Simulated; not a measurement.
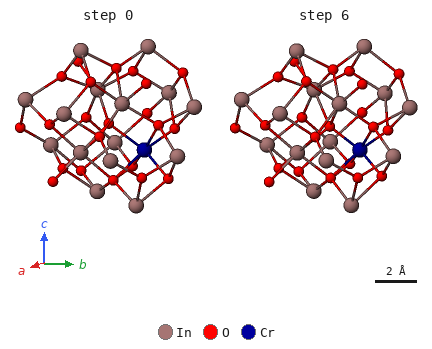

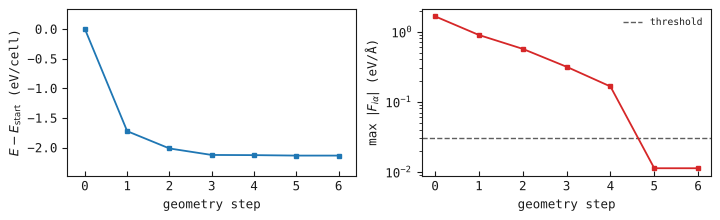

First and last geometry of a relaxation of a defect cell of composition In31O48Cr (cell charge +1), with the history of the run. Style: ball-and-stick. Shown: the atoms within 5.0 Å of the atom that moves most (axes of the cell of the calculation (origin shifted)), slightly off an axis.

The atoms of the start lie slightly off their symmetric places, so part of the fall in energy undoes that.

Computed with an electronic-structure code, DFT, PBEsol, PAW, plane waves. Settings: plane-wave cutoff 420 eV; k-point mesh 1 × 1 × 1; mesh shifted by (0.25, 0.25, 0.25); collinear spin; atoms relaxed in a fixed cell; force threshold 0.03 eV/Å; at most 80 steps.

> What do the curves and the structures tell?

It converged. Over 6 geometry steps the energy falls by 2.136 eV per cell of the calculation. Largest force component: 1.7 eV/Å at the start, 0.011 eV/Å at the end. An O atom moves most: 0.33 Å roughly along [−1 1 −1]. By element the largest moves are O 0.33 Å, In 0.09 Å, Cr 0.02 Å. The cell stays as it was. Near-neighbour distances that change, for instance: Cr–O 2.239 → 1.917 Å, Cr–O 2.151 → 1.916 Å, Cr–O 2.136 → 1.904 Å, Cr–O 2.063 → 1.904 Å. Among the angles between lasting bonds that change: O–In–O 80.4° → 70.4°, In–O–Cr 123.1° → 133.0°, In–O–In 124.9° → 115.6°.

```tsv
step	E − E(0), meV/atom	largest force component, eV/Å
0	0.00	1.6526
1	-21.55	0.8946
2	-25.20	0.5671
3	-26.57	0.3148
4	-26.60	0.1647
5	-26.70	0.0112
6	-26.70	0.0112
```

Limits of the set-up: the cell is charged, on a uniform background, and energies carry no finite-size correction.

The PBEsol relaxation behind this (80 atoms in its input) took 12 s of wall time on one NVIDIA GB200 GPU, with 8 threads of Arm Neoverse V2. Launch command: `dft run in.yaml --threads 8 --pin off --max-ram 118750MiB --runs-dir r --events-out ev --progress --plain --backend cuda --devices 0, --max-vram 170GiB`. The host was shared, so the time is rough. The program was a development build.
